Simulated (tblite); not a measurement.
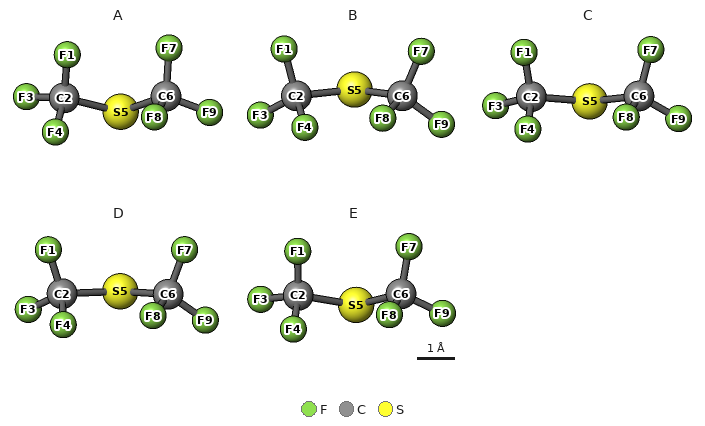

5 geometries from one relaxation of C2SF6, in shuffled order. Style: ball-and-stick. Shown face on.

The calculation used tblite 0.8.0, GFN2-xTB geometry optimisation, gas phase. 

> Order the frames from highest to lowest energy.

B, D, C, E, A. They are steps 0, 12, 21, 25, 41, at +0.726 eV, +0.090 eV, +0.063 eV, +0.032 eV relative to the last. S5 moves most after the best rigid fit: 0.61 Å. By element the largest moves are S 0.61 Å, F 0.56 Å, C 0.10 Å. Some distances before and after: C6–F8 1.388 → 1.325 Å, C2–F4 1.381 → 1.324 Å, S5–C6 1.798 → 1.851 Å, C6–F9 1.373 → 1.321 Å. Among the angles between lasting bonds that change: C2–S5–C6 106.5° → 97.6°, S5–C6–F9 114.5° → 108.4°, F1–C2–S5 106.0° → 111.6°. Groups turn about C2–S5 by about 40°, S5–C6 by about 30°. Over 41 geometry steps the energy falls by 0.726 eV. The run took 0.22 s on 1 thread of Arm Neoverse V1, on a shared host.
